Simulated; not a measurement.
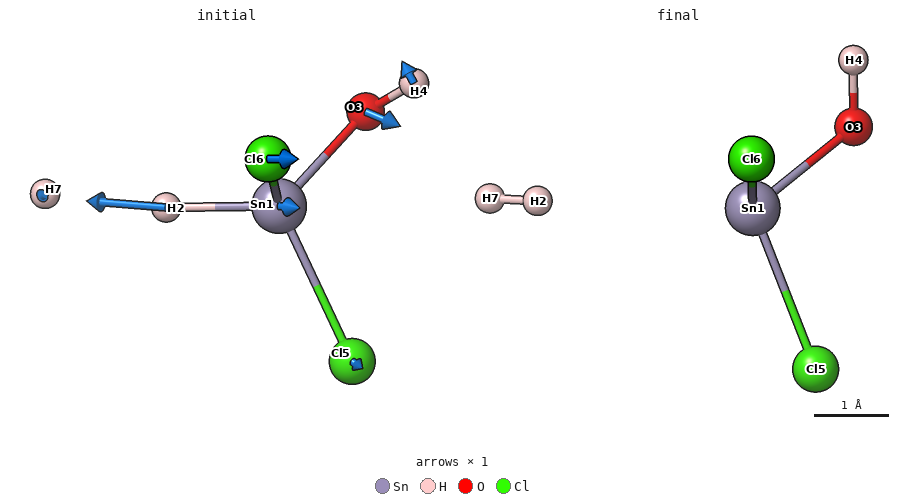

The structure of SnH₃OCl₂ (multiplicity 2) before (left) and after (right) a relaxation, at one scale. The blue arrows give the displacements, at their true length.

The picture is a ball-and-stick view, seen at a tilt.

The run was meant to prepare an end point of a later path (reaction) calculation, from a guessed geometry; whether the relaxed structure still is that end point isn't judged here.

Computed with UKS r2SCANh-D4/def2-SVP. (collinear spin; force threshold 0.03 eV/Å; at most 50 steps)

Question: What changed between the two?

Answer: After 16 accepted moves (20 points after the start) the energy has fallen by 34.7 kcal/mol. Largest force component: 0.22 eV/Å at the start, 0.016 eV/Å at the end. The line search rejected the trial steps at points 8, 13, 16, 19 of the run, counted from 0. The forces were under the threshold at step 18 (counted from 0), but the run went on from there. The largest move after the best rigid fit is that of H2, 1.25 Å. By element the largest moves are H 1.25 Å, O 0.57 Å, Cl 0.50 Å, Sn 0.37 Å. Among the contacts that change: Sn1–H2 1.731 → 3.347 Å, H2–H7 1.855 → 0.757 Å, Sn1–Cl6 2.341 → 2.376 Å, Sn1–O3 1.961 → 1.989 Å. New bonds form, among them: H2–H7 (1.85 → 0.76 Å). Bonds break, among them: Sn1–H2 (1.73 → 3.35 Å). Among the angles between lasting bonds that change: O3–Sn1–Cl5 109.5° → 103.8°, Cl5–Sn1–Cl6 106.6° → 109.0°. Among other motions, groups turn about Sn1–O3 by about 65°.

Timing: the r2SCANh-D4/def2-SVP relaxation behind this (7 atoms in its input) took 33 s (wall time) on 4 threads of AMD EPYC 9R45 (Zen 5), with a peak memory of 0.38 GiB. The command was `dft run input.yaml --threads 4 --pin off --max-ram 5120MiB --backend cpu --events-out ev --progress --plain --runs-dir out`. The host was shared with other jobs. The program was a development build.
